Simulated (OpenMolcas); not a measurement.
**Single-point calculation, with input and output: C₃H₁₂AlN (part 1 of 3)**

The run: single-point calculation of C₃H₁₂AlN, SMILES C[N+](C)(C)[AlH3-]. Method and program: CASSCF/ANO-R1, sfX2C (OpenMolcas 26.06).

The geometry comes from this level: PBE0-D4/def2-TZVP.

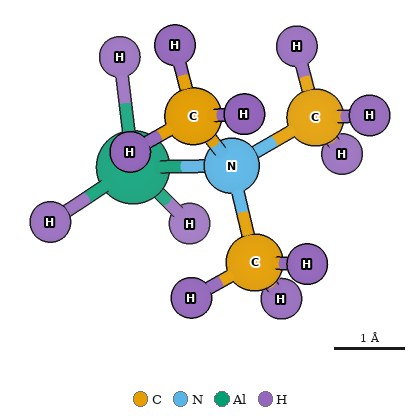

Fig. 1: The structure as given in the input (ball-and-stick view, seen at a tilt). Sticks mark near contacts.

Input
```
* C3H12AlN CASSCF
>>> EXPORT MOLCAS_PRINT=2

&gateway
 coord
 input.xyz
 basis
 ANO-R0
 group
 NoSym

&seward

&rasscf
 fileorb
 $CurrDir/step1.LocOrb
 alter
 2
 1 15 25
 1 26 41
 spin
 1
 nactel
 2 0 0
 inactive
 24
 ras2
 2
 orblisting
 Nothing
>>> COPY $Project.RunFile RUNFIL1
>>> COPY $Project.RasOrb INPORB

&gateway
 coord
 input.xyz
 basis
 ANO-R1
 group
 NoSym
 ricd

&seward
>>> COPY $Project.RunFile RUNFIL2

&expbas

&rasscf
 fileorb
 $Project.ExpOrb
 spin
 1
 nactel
 2 0 0
 inactive
 24
 ras2
 2
 orblisting
 Nothing
 orbappear
 Compact
```

File input.xyz
```
17

C     -0.410030     0.333490    -1.422360
N      0.091540    -0.040900    -0.095470
C      1.374430     0.621560     0.164800
C      0.248370    -1.496930    -0.007280
Al    -1.266110     0.565730     1.320390
H     -0.544290     1.414480    -1.463590
H      0.293440     0.022320    -2.203250
H     -1.374660    -0.145770    -1.589950
H      1.721230     0.353090     1.162760
H      1.236220     1.701960     0.121050
H      2.123090     0.318450    -0.576240
H      0.596680    -1.760740     0.991400
H      0.969260    -1.853650    -0.751970
H     -0.717070    -1.973220    -0.178530
H     -1.270920     2.146180     1.036030
H     -2.552060    -0.268800     0.842230
H     -0.519120     0.062750     2.649950
```

Hardware: 1 thread of Intel Xeon @ 2.50GHz (Skylake/Cascade Lake), 160 GiB of memory available, shared host.

Launched with:
```bash
export MOLCAS_MEM=1860
pymolcas step2.input > step2.log
```

The program's output
```
--- Start Module: gateway ---

                                              &GATEWAY

                       available to each process: 1.9 GB of memory, 1 thread

++    Symmetry information:
      ---------------------

                    Character Table for C1

                             E
                    a        1  x, y, xy, Rz, z, xz, Ry, yz, Rx, I
--

++    Basis set information:
      ----------------------

      Basis set label: C.ANO-R...2S1P.

      Electronic valence basis set:
      ------------------
      Associated Effective Charge   6.000000 au
      Associated Actual Charge      6.000000 au
      Nuclear Model: Finite nucleus - Gaussian distribution
        Gaussian exponent, Xi/bohr**(-2):  6.80775E+08

      Shell  nPrim  nBasis  Cartesian Spherical Contaminant
         s      12       2        X
         p       7       1        X

      Basis set label: N.ANO-R...2S1P.

      Electronic valence basis set:
      ------------------
      Associated Effective Charge   7.000000 au
      Associated Actual Charge      7.000000 au
      Nuclear Model: Finite nucleus - Gaussian distribution
        Gaussian exponent, Xi/bohr**(-2):  6.28656E+08

      Shell  nPrim  nBasis  Cartesian Spherical Contaminant
         s      13       2        X
         p       8       1        X

      Basis set label: C.ANO-R...2S1P.

      Electronic valence basis set:
      ------------------
      Associated Effective Charge   6.000000 au
      Associated Actual Charge      6.000000 au
      Nuclear Model: Finite nucleus - Gaussian distribution
        Gaussian exponent, Xi/bohr**(-2):  6.80775E+08

      Shell  nPrim  nBasis  Cartesian Spherical Contaminant
         s      12       2        X
         p       7       1        X

      Basis set label: AL.ANO-R...3S2P.

      Electronic valence basis set:
      ------------------
      Associated Effective Charge  13.000000 au
      Associated Actual Charge     13.000000 au
      Nuclear Model: Finite nucleus - Gaussian distribution
        Gaussian exponent, Xi/bohr**(-2):  4.43360E+08

      Shell  nPrim  nBasis  Cartesian Spherical Contaminant
         s      16       3        X
         p      11       2        X

      Basis set label: H.ANO-R...1S.

      Electronic valence basis set:
      ------------------
      Associated Effective Charge   1.000000 au
      Associated Actual Charge      1.000000 au
      Nuclear Model: Finite nucleus - Gaussian distribution
        Gaussian exponent, Xi/bohr**(-2):  2.12482E+09

      Shell  nPrim  nBasis  Cartesian Spherical Contaminant
         s       7       1        X
--

++    Molecular structure info:
      -------------------------

                    ************************************************
                    **** Cartesian Coordinates / bohr, angstrom ****
                    ************************************************

     Center  Label                x              y              z                     x              y              z
        1      C1              -0.774844       0.630205      -2.687871             -0.410030       0.333490      -1.422360
        2      N2               0.172986      -0.077290      -0.180412              0.091540      -0.040900      -0.095470
        3      C3               2.597296       1.174578       0.311427              1.374430       0.621560       0.164800
        4      C4               0.469351      -2.828788      -0.013757              0.248370      -1.496930      -0.007280
        5      AL5             -2.392601       1.069075       2.495175             -1.266110       0.565730       1.320390
        6      H6              -1.028559       2.672980      -2.765784             -0.544290       1.414480      -1.463590
        7      H7               0.554521       0.042179      -4.163539              0.293440       0.022320      -2.203250
        8      H8              -2.597731      -0.275465      -3.004570             -1.374660      -0.145770      -1.589950
        9      H9               3.252653       0.667243       2.197298              1.721230       0.353090       1.162760
       10      H10              2.336117       3.216238       0.228751              1.236220       1.701960       0.121050
       11      H11              4.012059       0.601783      -1.088936              2.123090       0.318450      -0.576240
       12      H12              1.127562      -3.327316       1.873474              0.596680      -1.760740       0.991400
       13      H13              1.831636      -3.502891      -1.421017              0.969260      -1.853650      -0.751970
       14      H14             -1.355066      -3.728845      -0.337373             -0.717070      -1.973220      -0.178530
       15      H15             -2.401691       4.055692       1.957813             -1.270920       2.146180       1.036030
       16      H16             -4.822694      -0.507958       1.591584             -2.552060      -0.268800       0.842230
       17      H17             -0.980995       0.118580       5.007680             -0.519120       0.062750       2.649950

                    *************************************************
                    **** InterNuclear Distances / bohr, angstrom ****
                    *************************************************

     Atom centers         bohr        angstrom
    6 H6        1 C1      2.059934        1.090070
    9 H9        3 C3
   10 H10       3 C3
   12 H12       4 C4
   14 H14       4 C4
    8 H8        1 C1      2.059964        1.090086
    7 H7        1 C1      2.071373        1.096123
   11 H11       3 C3
   13 H13       4 C4
    2 N2        1 C1      2.772414        1.467098
    3 C3        2 N2
    4 C4        2 N2
   15 H15       5 AL5     3.034588        1.605835
   17 H17       5 AL5
   16 H16       5 AL5     3.034611        1.605847
   10 H10       9 H9      3.348509        1.771955
   14 H14      12 H12
    8 H8        6 H6      3.348529        1.771965
   11 H11       9 H9      3.373459        1.785157
   13 H13      12 H12
   11 H11      10 H10     3.373486        1.785172
   14 H14      13 H13
    8 H8        7 H7      3.373544        1.785203
    7 H7        6 H6      3.373570        1.785216
    5 AL5       2 N2      3.880097        2.053259
    6 H6        2 N2      3.961293        2.096226
    8 H8        2 N2      3.961314        2.096237
    9 H9        2 N2      3.961337        2.096249
   12 H12       2 N2      3.961356        2.096259
   14 H14       2 N2      3.961494        2.096332
   10 H10       2 N2      3.961550        2.096362
   11 H11       2 N2      4.003119        2.118360
   13 H13       2 N2
    7 H7        2 N2      4.003142        2.118371
   12 H12       9 H9      4.536230        2.400470
   10 H10       6 H6      4.536895        2.400822
   14 H14       8 H8      4.536958        2.400855
    4 C4        3 C3      4.545419        2.405332
    3 C3        1 C1      4.545708        2.405485
    4 C4        1 C1
   13 H13      11 H11     4.659707        2.465811
   13 H13       7 H7      4.660468        2.466214
   11 H11       7 H7      4.660569        2.466267
    9 H9        4 C4      4.985757        2.638349
    6 H6        3 C3      4.986107        2.638534
   14 H14       1 C1      4.986263        2.638617
   12 H12       3 C3      4.986699        2.638847
    8 H8        4 C4      4.987124        2.639073
   10 H10       1 C1      4.987217        2.639122
   13 H13       3 C3      5.046416        2.670448
    7 H7        4 C4      5.046820        2.670662
   11 H11       1 C1      5.046964        2.670738
   11 H11       4 C4      5.047336        2.670935
    7 H7        3 C3      5.047829        2.671196
   13 H13       1 C1      5.047884        2.671225
   15 H15       6 H6      5.109771        2.703974
   16 H16      14 H14     5.110718        2.704475
   17 H17       9 H9      5.111071        2.704663
   16 H16       8 H8      5.111668        2.704978
   15 H15      10 H10     5.112843        2.705600
   17 H17      12 H12     5.113067        2.705719
   17 H17      15 H15     5.178891        2.740551
   17 H17      16 H16
   16 H16      15 H15     5.179024        2.740622
   16 H16       2 N2      5.318107        2.814221
   15 H15       2 N2      5.318130        2.814233
   17 H17       2 N2      5.318490        2.814424
    5 AL5       1 C1      5.447358        2.882618
    5 AL5       4 C4      5.447830        2.882867
    5 AL5       3 C3      5.447840        2.882873
    8 H8        5 AL5     5.665427        2.998015
   12 H12       5 AL5     5.666243        2.998447
   10 H10       5 AL5     5.666372        2.998515
    6 H6        5 AL5     5.666641        2.998657
    9 H9        5 AL5     5.667371        2.999044
   14 H14       5 AL5     5.667437        2.999079
--

            Nuclear Potential Energy            253.50023482 au

--- Stop Module: gateway /rc=_RC_ALL_IS_WELL_ ---

--- Start Module: seward ---

                                              &SEWARD

                       available to each process: 1.9 GB of memory, 1 thread

               SEWARD will generate:
                  Multipole Moment integrals up to order  2
                  Kinetic Energy integrals
                  Nuclear Attraction integrals (finite nuclei - Gaussian type)
                  One-Electron Hamiltonian integrals
                  Velocity integrals
                  Relativistic X2C integrals
                  Orbital angular momentum around ( -0.3896   0.1741   0.4063 )
                  Velocity quadrupole around ( -0.3896   0.1741   0.4063 )
                  Atomic mean-field integrals
                  Two-Electron Repulsion integrals

                   Integrals are discarded if absolute value <: 1.00E-14
                   Integral cutoff threshold is set to       <: 1.00E-16

            Nuclear Potential Energy            253.50023482 au

      Basis set specifications :
      Symmetry species         a
      Basis functions           41

--- Stop Module: seward /rc=_RC_ALL_IS_WELL_ ---
--- Module seward spent 6 seconds ---

--- Start Module: rasscf ---

                                              &RASSCF

                       available to each process: 1.9 GB of memory, 1 thread

      Header of the ONEINT file:
      --------------------------

      OrdInt status: non-squared

      Cartesian coordinates in angstrom:
      -----------------------------------------------------
      No.  Label        X            Y            Z
      -----------------------------------------------------
       1   C1        -0.41003000   0.33349000  -1.42236000
       2   N2         0.09154000  -0.04090000  -0.09547000
       3   C3         1.37443000   0.62156000   0.16480000
       4   C4         0.24837000  -1.49693000  -0.00728000
       5   AL5       -1.26611000   0.56573000   1.32039000
       6   H6        -0.54429000   1.41448000  -1.46359000
       7   H7         0.29344000   0.02232000  -2.20325000
       8   H8        -1.37466000  -0.14577000  -1.58995000
       9   H9         1.72123000   0.35309000   1.16276000
      10   H10        1.23622000   1.70196000   0.12105000
      11   H11        2.12309000   0.31845000  -0.57624000
      12   H12        0.59668000  -1.76074000   0.99140000
      13   H13        0.96926000  -1.85365000  -0.75197000
      14   H14       -0.71707000  -1.97322000  -0.17853000
      15   H15       -1.27092000   2.14618000   1.03603000
      16   H16       -2.55206000  -0.26880000   0.84223000
      17   H17       -0.51912000   0.06275000   2.64995000
      -----------------------------------------------------
      Nuclear repulsion energy =  253.50023482

++    Wave function specifications:
      -----------------------------

      Number of closed shell electrons          48
      Number of electrons in active shells       2
      Max number of holes in RAS1 space          0
      Max nr of electrons in RAS3 space          0
      Number of inactive orbitals               24
      Number of active orbitals                  2
      Number of secondary orbitals              15
      Spin quantum number                      0.0
      State symmetry                             1
--

++    Orbital specifications:
      -----------------------

      Symmetry species                           1
                                                 a
      Frozen orbitals                            0
      Inactive orbitals                         24
      Active orbitals                            2
      RAS1 orbitals                              0
      RAS2 orbitals                              2
      RAS3 orbitals                              0
      Secondary orbitals                        15
      Deleted orbitals                           0
      Number of basis functions                 41
--

++    CI expansion specifications:
      ----------------------------

      Number of CSFs                             3
      Number of spin combinations                3
      Number of determinants                     4
      Number of root(s) required                 1
      Root chosen for geometry opt.              1
      CI root used                               1

      highest root included in the CI            1
      max. size of the explicit Hamiltonian      3
--

++    Optimization specifications:
      ----------------------------

      RASSCF algorithm: Conventional
      Maximum number of macro iterations       200
      Maximum number of SX iterations          100
      Threshold for RASSCF energy            1.000E-08
      Threshold for max MO rotation          1.000E-01
      Threshold for max BLB element          1.000E-04
      Level shift parameter                  5.000E-01
      Make Quasi-Newton update
--

      The MO-coefficients are taken from the file:
      step1.LocOrb
      Title:Localised orbitals

      Total molecular charge    0.00

      Molecular orbitals exchanged:
        In symmetry  1 :  15  25
        In symmetry  1 :  26  41

      ************************************************************************************************************************
      *                                            Wave function control section                                             *
      ************************************************************************************************************************
```

Run time: the OpenMolcas run behind this (17 atoms in its input) took 34 s (wall time) on one thread of Intel Xeon Platinum 8259CL (Skylake/Cascade Lake). The machine was shared with other jobs.
